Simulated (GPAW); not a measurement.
# CsHgF₃: crystal density minus free atoms

CsHgF₃ in the cubic space group Pm3̄m; a = 4.646 Å. Plotted is the density by PBE in GPAW (a 550 eV cutoff and 4 × 4 × 4 k-points) minus the superposed densities of free spherical atoms, in a plane that holds the shortest Hg–F distance. The geometry is the one relaxed with PBE. Orange marks more electrons than in the free atoms, purple fewer; grey discs hide the 0.65 Å about each nucleus in or near the plane.

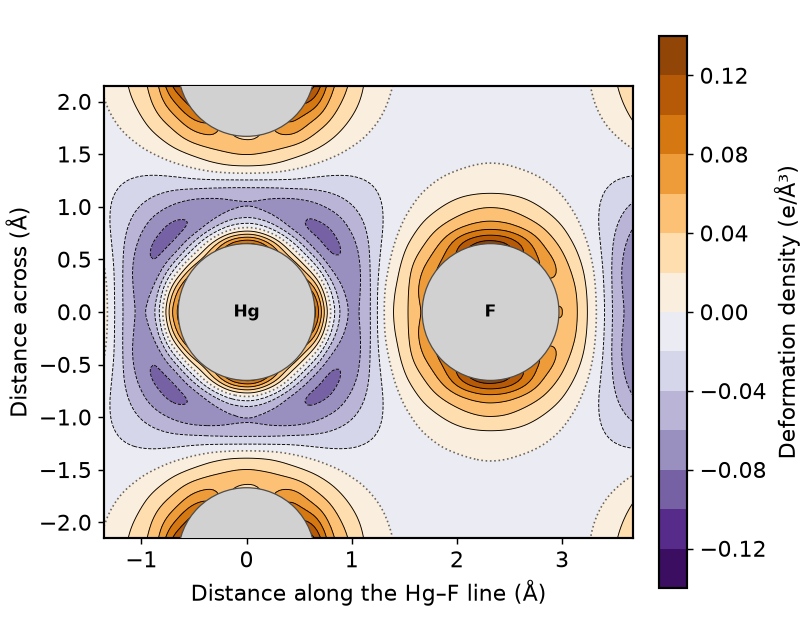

Hg and F are 2.32 Å apart. Halfway between them the deformation density is −0.050 e/Å³. Counted over the region closer to an atom than to any other, the charges are F −0.22 e, Cs +0.12 e and Hg +0.54 e (positive where electrons were lost). In the whole cell, more than half an ångström from the nuclei, the deformation density runs from −0.099 to 0.206 e/Å³. Whether CsHgF₃ takes this structure at room conditions isn't tested here.

Values given without a source come from calculations.

Run time: 8.4 s on 4 MPI ranks of Arm Neoverse V2, shared host (GPAW, SCF and density, PBE, CsHgF3, 5 atoms, k-mesh 4×4×4, cutoff 550 eV).
